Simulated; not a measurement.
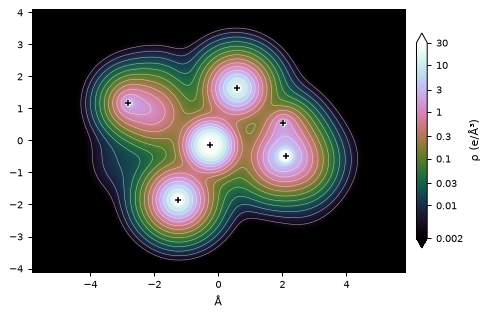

The total electron density on a plane through atoms (crosses mark nuclei in the plane).

Theory: UKS PBE0-D4/def2-TZVP.

Candidates:
A. C$_{4}$H$_{16}$F$_{2}$MnN$_{4}$ (sextet)
B. C$_{4}$H$_{20}$N$_{4}$NiO$_{2}$ (charge +2, triplet)
C. C$_{10}$H$_{22}$NiO$_{4}$ (charge −1, doublet)

Which system is this?

Answer. Candidate A: C$_{4}$H$_{16}$F$_{2}$MnN$_{4}$ on the plane of atoms F3, Mn1 and N16, which holds Mn, F, H and N. Mn–F (1.98 Å): ρ at the midpoint is about 0.55 e/Å³.

Timing: 3 timed runs behind this (PBE0-D4/def2-TZVP single point) needed 8.5 to 18 s of wall time each, on one NVIDIA H100 GPU, with 2 threads of AMD EPYC 7R13. Shared hosts and GPUs; development build.
